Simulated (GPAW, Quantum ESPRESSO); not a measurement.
# Near-edge structure at the O K edge of Ga2O3 (C2/m), part 5 of 6

Do two independent programs agree on the O K edge of Ga2O3 (C2/m)? The same cell and functional are run with XSpectra and with GPAW.

Quantum ESPRESSO 7.5 and GPAW 26.7.0; core-hole supercells, plane-wave PAW PBE.

So far. Step 12 (Ground state of the crystal (GPAW)): The mesh shows a gap of 2.40 eV, so the hole is first treated in a charged cell, without the excited electron. Step 13 (Spectrum without a core hole, O atom 5 (GPAW)): Main maxima below 24 eV (height): 6.8 eV (1.76) and 10.5 eV (2.19). 

### Step 15. Spectrum with FCH, O atom 5 (GPAW)

Level of this step: X-ray absorption from dipole matrix elements to empty bands, plane-wave PAW PBE (GPAW).

The holes are 6.5 Å apart. The excited electron is left out and a uniform background balances the charge. After the field has converged, empty bands are computed with the density fixed and the dipole matrix elements are summed.

Contents of xas.py:

```python
import numpy as np
from ase import Atoms
from ase.parallel import parprint, paropen
from gpaw import GPAW, PW, FermiDirac, Mixer, MixerDif, setup_paths
from gpaw.test import gen
setup_paths.insert(0, '.')
gen('O', name='fch1s', xcname='PBE', corehole=(1, 0, 1), write_xml=True)
from gpaw.mpi import world
world.barrier()

atoms = Atoms('Ga12O18',
    cell=[[1.3859889, -3.0371, -5.63000874],
     [-4.7210111, 1.51855, -5.63000874],
     [6.107, 4.55565, 0]],
    scaled_positions=[[0.88402, 0.43, 0.11268],
     [0.55068667, 0.76333333, 0.44601333],
     [0.21735333, 0.09666667, 0.77934667],
     [0.44931333, 0.23666667, 0.55398667],
     [0.11598, 0.57, 0.88732],
     [0.78264667, 0.90333333, 0.22065333],
     [0.77256667, 0.02203333, 0.84103333],
     [0.43923333, 0.35536667, 0.17436667],
     [0.1059, 0.6887, 0.5077],
     [0.56076667, 0.64463333, 0.82563333],
     [0.22743333, 0.97796667, 0.15896667],
     [0.8941, 0.3113, 0.4923],
     [0.0085, 0.2481, 0.2563],
     [0.67516667, 0.58143333, 0.58963333],
     [0.34183333, 0.91476667, 0.92296667],
     [0.32483333, 0.41856667, 0.41036667],
     [0.9915, 0.7519, 0.7437],
     [0.65816667, 0.08523333, 0.07703333],
     [0.5355, 0.0277, 0.6811],
     [0.20216667, 0.36103333, 0.01443333],
     [0.86883333, 0.69436667, 0.34776667],
     [0.79783333, 0.63896667, 0.98556667],
     [0.4645, 0.9723, 0.3189],
     [0.13116667, 0.30563333, 0.65223333],
     [0.24203333, 0.86776667, 0.53876667],
     [0.9087, 0.2011, 0.8721],
     [0.57536667, 0.53443333, 0.20543333],
     [0.0913, 0.7989, 0.1279],
     [0.75796667, 0.13223333, 0.46123333],
     [0.42463333, 0.46556667, 0.79456667]],
    pbc=True)
atoms.calc = calc = GPAW(legacy_gpaw=True, mode=PW(500, force_complex_dtype=True), xc='PBE', setups={12: 'fch1s'},
    kpts={'size': (3, 3, 3), 'gamma': True}, occupations=FermiDirac(0.02),
    charge=0, mixer=Mixer(0.1, 5, 50), maxiter=150,
    convergence={'density': 0.0001, 'eigenstates': 1e-6}, txt='scf.txt')
energy = atoms.get_potential_energy() + calc.get_reference_energy()
ef = calc.get_fermi_level()
out = dict(energy=energy, fermi=ef, forces=atoms.get_forces().tolist())
parprint(f'all-electron energy {energy:.4f} eV, Fermi level {ef:.4f} eV')
ev = np.array([[calc.get_eigenvalues(k, s) for k in range(len(calc.get_ibz_k_points()))] for s in range(calc.get_number_of_spins())])
out['homo'], out['lumo'], out['counts'] = ev[ev < ef].max(), ev[ev > ef].min(), sorted(set((ev < ef).sum((0, 2)).tolist()))
out['filled'] = (ev[:, 0] < ef).sum(1).tolist()

from ase.units import Ha
from gpaw.xas import dipole_matrix_elements
nb = int(calc.get_number_of_electrons() / 2) + 189
top, nb = nb, nb + 8 + nb // 12
nscf = calc.fixed_density(kpts={'size': (4, 3, 3), 'gamma': True}, nbands=nb,
    convergence={'bands': top, 'eigenstates': 5e-3}, maxiter=60, txt='nscf.txt')
cell = atoms.cell.array
ops = [cell.T @ U.T @ np.linalg.inv(cell.T) for U in nscf.wfs.kd.symmetry.op_scc]
filled = [72]  # bands filled in the ground state, by spin
E = np.arange(-6, 34, 0.1)
fwhm = np.interp(E, [4, 25], [0.9, 3.5])
Y, X, zero, highest = 0, 0, 1e9, 1e9
for spin in range(nscf.get_number_of_spins()):
    wfs = nscf.wfs
    mine = wfs.bd.get_slice()  # this rank's bands
    A = dipole_matrix_elements(wfs.setups[12])
    eps = np.zeros((wfs.kd.nibzkpts, nb))
    d = np.zeros((3, A.shape[1], wfs.kd.nibzkpts, nb), complex)
    for kpt in wfs.kpt_u:
        if kpt.s == spin and 12 in kpt.P_ani:
            eps[kpt.k, mine] = kpt.eps_n * Ha
            d[:, :, kpt.k, mine] = (kpt.weight * wfs.nspins / 2) ** 0.5 * np.inner(A, kpt.P_ani[12])
    world.sum(eps)
    world.sum(d)
    T = np.einsum('amkn,bmkn->abkn', d, d.conj()).real
    T = sum(np.einsum('ai,ijkn,bj->abkn', R, T, R) for R in ops) / len(ops)
    empty = np.ones_like(eps, bool) & (np.arange(nb) >= filled[spin])
    zero, highest = min(zero, eps[empty].min()), min(highest, eps[:, top - 1].min())
    lines = [(eps, T, empty)] if spin == 0 else lines + [(eps, T, empty)]
for eps, T, empty in lines:
    f = np.einsum('aakn->akn', T).reshape(3, -1)
    x = eps.ravel() - zero
    w = np.interp(x, E, fwhm) / 2.35482
    g = np.exp(-0.5 * ((E[:, None] - x) / w) ** 2) / (w * (2 * np.pi) ** 0.5)
    Y = Y + (f * empty.ravel()) @ g.T
    X = X + (f * ~empty.ravel()) @ g.T
out.update(E=E.round(2).tolist(), xas=Y.tolist(), xes=X.tolist(), zero=zero, valid=highest - zero, nk=len(eps), nb=nb)
for i in range(0, len(E), 10):
    parprint(f'{E[i]:7.2f}', *(f'{v:10.3e}' for v in Y[:, i]))
import json
with paropen('out.json', 'w') as f:
    json.dump(out, f)
```

Launch:

```sh
$ OMP_NUM_THREADS=1 mpirun -n 4 gpaw python xas.py
```

Numbers of over 12 decimals in the logs are rounded to 6 here.

The log of the run:

```text
Input parameters:
  convergence: {density: 0.0001,
                eigenstates: 1e-06}
  kpts: {gamma: True,
         size: (3, 3, 3)}
  maxiter: 150
  mixer: {backend: pulay,
          beta: 0.1,
          method: separate,
          nmaxold: 5,
          weight: 50}
  mode: {ecut: 500.0,
         force_complex_dtype: True,
         name: pw}
  occupations: {fixmagmom: False,
                name: fermi-dirac,
                width: 0.02}
  setups: {12: fch1s}
  xc: PBE

Initialize ...

[... PAW data sets ...]

Reference energy: -670796.600836  # eV

Spin-paired calculation

[... convergence settings ...]
Symmetries present (total): 1
  [... symmetry matrices ...]

27 k-points: 3 x 3 x 3 Monkhorst-Pack grid
14 k-points in the irreducible part of the Brillouin zone
       k-points in crystal coordinates                weights
   0:     0.00000000    0.00000000    0.00000000          1/27
   1:     0.00000000    0.00000000    0.33333333          2/27
   2:     0.00000000    0.33333333   -0.33333333          2/27
   3:     0.00000000    0.33333333    0.00000000          2/27
   4:     0.00000000    0.33333333    0.33333333          2/27
   5:     0.33333333   -0.33333333   -0.33333333          2/27
   6:     0.33333333   -0.33333333    0.00000000          2/27
   7:     0.33333333   -0.33333333    0.33333333          2/27
   8:     0.33333333    0.00000000   -0.33333333          2/27
   9:     0.33333333    0.00000000    0.00000000          2/27
          ...
  13:     0.33333333    0.33333333    0.33333333          2/27

Wave functions: Plane wave expansion
  Cutoff energy: 500.000 eV
  Number of coefficients (min, max): 7932, 7970
  Pulay-stress correction: 0.000000 eV/Ang^3 (de/decut=0.000000)
  Using FFTW library
  Wavefunction extrapolation:
    Improved wavefunction reuse through dual PAW basis

Occupation numbers: Fermi-Dirac:
  width: 0.0200  # eV

Eigensolver
   Davidson(niter=2)

Densities:
  Coarse grid: 35*40*40 grid
  Fine grid: 70*80*80 grid
  Total Charge: 1.000000

Density mixing:
  Method: separate
  Backend: pulay
  Linear mixing parameter: 0.1
  old densities: 5
  Width of damping distribution: 1.1
  Damping of long wavelength oscillations: 50

[... Hamiltonian set-up ...]
Number of atoms: 30
Number of atomic orbitals: 120
Number of bands in calculation: 91
Number of valence electrons: 144
Bands to converge: occupied

... initialized

Initializing position-dependent things.

Density initialized from atomic densities
Creating initial wave functions:
  91 bands from LCAO basis set

                  O          Ga
                         O
                          Ga
             O    Ga    Ga   O
                    O     O     Ga
          O     Ga     O
                  O     OGa    O
         Ga    O     O
            O    Ga    Ga   O
               Ga
                O
            Ga         O

Atomic positions and initial magnetic moments

Positions:
   0 Ga    -0.116656   -1.518550   -7.397944    ( 0.0000,  0.0000,  0.0000)
   1 Ga    -0.116656    1.518550   -7.397944    ( 0.0000,  0.0000,  0.0000)
   2 Ga     4.604355    3.037100   -1.767935    ( 0.0000,  0.0000,  0.0000)
   3 Ga     2.888634    1.518550   -3.862073    ( 0.0000,  0.0000,  0.0000)
   4 Ga     2.888634    4.555650   -3.862073    ( 0.0000,  0.0000,  0.0000)
   5 Ga    -1.832377   -0.000000   -9.492082    ( 0.0000,  0.0000,  0.0000)
   6 Ga     6.102940    1.518550   -4.473605    ( 0.0000,  0.0000,  0.0000)
[...]
27 O     -2.863990    1.518550   -5.011834    ( 0.0000,  0.0000,  0.0000)
  28 O      3.243010   -0.000000   -5.011834    ( 0.0000,  0.0000,  0.0000)
  29 O      3.243010    3.037100   -5.011834    ( 0.0000,  0.0000,  0.0000)

Unit cell:
           periodic     x           y           z      points  spacing
  1. axis:    yes    1.385989   -3.037100   -5.630009    35     0.1695
  2. axis:    yes   -4.721011    1.518550   -5.630009    40     0.1580
  3. axis:    yes    6.107000    4.555650    0.000000    40     0.1756

  Lengths:   6.545375   7.502729   7.619015
  Angles:  112.540955  96.183678  65.272963

Effective grid spacing dv^(1/3) = 0.1775

iter:   1  -225.802313
iter:   2  -212.650582   -1.16  -0.70
iter:   3  -197.157032   -0.45  -0.80
iter:   4  -197.008701   -1.77  -1.20
iter:   5  -196.957898   -1.68  -1.37
iter:   6  -196.942687c  -1.86  -1.93
iter:   7  -196.744100   -2.77  -1.87
iter:   8  -196.719755   -3.25  -2.20
iter:   9  -196.725799c  -4.21  -2.50
iter:  10  -196.715676c  -3.40  -2.45
iter:  11  -196.715564c  -4.80  -3.20
iter:  12  -196.715809c  -4.54  -3.24
iter:  13  -196.715304c  -4.88  -3.12
iter:  14  -196.715300c  -6.65c -3.86
iter:  15  -196.715307c  -6.15c -3.95
iter:  16  -196.715311c  -6.00  -3.92
iter:  17  -196.715307c  -6.02c -4.01c

Converged after 17 iterations.

Dipole moment: (-0.019800, -0.352947, 0.706799) |e|*Ang

Energy contributions relative to reference atoms: (reference = -670796.600836)

Kinetic:       +396.352835
Potential:     -360.590926
External:        +0.000000
XC:            -234.526104
Entropy (-ST):   -0.000000
Local:           +2.048888
SIC:             +0.000000
--------------------------
Free energy:   -196.715307
Extrapolated:  -196.715307

Showing only first 2 kpts
 Kpt  Band  Eigenvalues  Occupancy
  0    70      4.88296    2.00000
  0    71      5.08673    2.00000
  0    72      7.28300    0.00000
  0    73     10.28829    0.00000

  1    70      4.89674    2.00000
  1    71      5.06026    2.00000
  1    72      8.26731    0.00000
[...]
Fermi level: 6.30756

Gap: 2.113 eV
Transition (v -> c):
  (s=0, k=8, n=71, [0.33, 0.00, -0.33]) -> (s=0, k=0, n=72, [0.00, 0.00, 0.00])
Direct/indirect transitions are different
Direct gap: 2.196 eV
Transition at: (s=0, k=0, n=71, [0.00, 0.00, 0.00])

Forces in eV/Ang:
  0 Ga   -3.34347   -0.02136   -0.98227
  1 Ga    0.03157    0.38521   -0.40758
  2 Ga   -0.02015   -0.36302   -0.37345
  3 Ga    0.31275    0.31617    0.22726
  4 Ga   -0.30771   -0.08548    0.36924
  5 Ga   -0.04517   -0.23188    0.76939
  6 Ga   -0.39773   -0.22506    0.36567
[...]
27 O     0.41255    0.52706   -0.40441
 28 O     0.36545   -0.53462   -0.29257
 29 O     0.66410    0.01289    0.42991
Scalar-relativistic atomic PBE calculation for O (Oxygen, Z=8)
Core hole in 1s state (1s occupation: 1.0)
300 radial gridpoints.
|------------------------------------------------|
|------------------------------------------------|
[... the atom generator's iteration count ...]

Energy contributions:
-------------------------
Kinetic:      +54.482386
XC:            -6.221029
Potential:   -102.872811
-------------------------
Total:        -54.611454

state      eigenvalue         ekin         rmax
-----------------------------------------------
1s^1.0 :   -21.894578    30.998381        0.126
2s^2.0 :    -1.608483     4.112072        0.796
2p^4.0 :    -1.062351     3.814965        0.685
-----------------------------------------------
(units: Bohr and Hartree)

Generating PAW setup
Kinetic energy of the core from tauc = 31.023928
Cutoffs:
rc(s)=1.300
rc(p)=1.130
rc(d)=1.170
rc(vbar)=1.300
rc(comp)=1.260
rc(nct)=1.300

Kinetic energy of the core states: 30.998381
Charge: 1.0
Core electrons: 1.0
Valence electrons: 6.0
Pseudo-core charge: 0.000187
Shape function alpha=6.299
Pseudo-electron charge 5.288669
state    eigenvalue         norm
--------------------------------
2s(2) :    -1.608483     1.066038
*s    :    -0.608483
2p(4) :    -1.062351     0.789101
*p    :    -0.062351
*d    :     0.000000
--------------------------------

Diagonalizing with gridspacing h=0.050

state   all-electron     PAW
-------------------------------
2s:      -1.608483    -1.609927
2p:      -1.062351    -1.068630
*d:                   -0.061610
*f:                   -0.013338
-------------------------------
all-electron energy -670993.3161 eV, Fermi level 6.3076 eV
[...]
31.00  4.720e-05  3.875e-05  6.981e-05
  32.00  3.965e-05  4.065e-05  7.238e-05
  33.00  3.282e-05  4.336e-05  7.313e-05
```

The O K spectrum, O atom 5, full core hole (charged cell) (energy from the lowest empty level; intensity scaled to a mean of 1 over the first 20 eV; polarised curves are means over the symmetry-equivalent atoms):

```tsv
E (eV)	isotropic	ε ∥ x	ε ∥ y	ε ∥ z
-2.0	0.00	0.00	0.00	0.00
-0.5	0.00	0.00	0.00	0.00
1.0	0.10	0.19	0.07	0.04
2.5	0.92	1.58	0.95	0.23
4.0	2.44	3.06	3.75	0.51
5.5	1.75	1.56	2.78	0.90
7.0	1.51	1.40	1.33	1.81
8.5	1.36	1.47	1.32	1.28
10.0	1.49	1.89	1.10	1.47
11.5	0.74	0.69	0.57	0.96
13.0	0.53	0.48	0.45	0.67
14.5	0.53	0.50	0.54	0.55
16.0	0.62	0.63	0.58	0.64
17.5	0.60	0.59	0.58	0.65
19.0	0.61	0.55	0.76	0.52
20.5	0.68	0.65	0.91	0.47
22.0	0.80	0.92	0.99	0.50
23.5	0.89	1.01	1.10	0.56
25.0	0.76	0.72	1.02	0.55
26.5	0.65	0.53	0.83	0.59
28.0	0.69	0.63	0.70	0.75
29.5	0.79	0.78	0.62	0.96
```

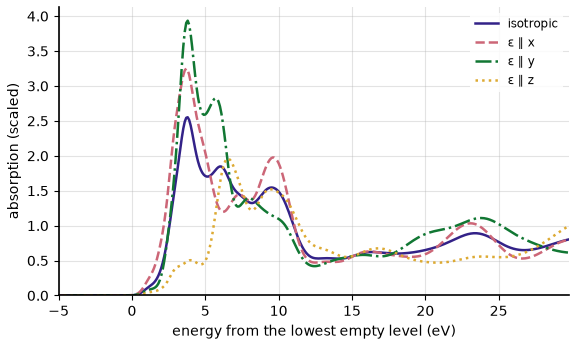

The O K edge, O atom 5, full core hole (charged cell): main maxima at 3.8, 6.0 and 9.5 eV.

Main maxima below 24 eV (height): 3.8 eV (2.55), 6.0 eV (1.85), 9.5 eV (1.55) and 23.4 eV (0.89). 

The hole costs E(hole) − E(ground) = 531.57 eV, and the lowest empty level of the hole cell on the spectrum's mesh lies at 7.28 eV, which puts the zero at 538.86 eV. With the free-atom term of -8.91 eV for this edge, the photon energy is 529.95 eV.

[end of part 5 of 6]

[Banner, clock and machine lines of the logs are left out without a mark of their own.]

[Logs are printed without paths, hosts, clocks, repeated set-up lines and the standing remarks that a program may print on its own settings, such as how far it seeks lower states.]

[Hosts, paths, dates, database ids (printed as entryN), source tags and the programs' standing remarks are cut or masked in the printed files.]

[Lists of maxima count a maximum above −3 eV only where it reaches 4 % of the highest in the window and stands out from its surroundings by 2 % of it (1.5 % where it reaches 55 %); shoulders and weaker maxima are passed over, and of the rest the first, up to two pre-edge ones and the few strongest are named.]
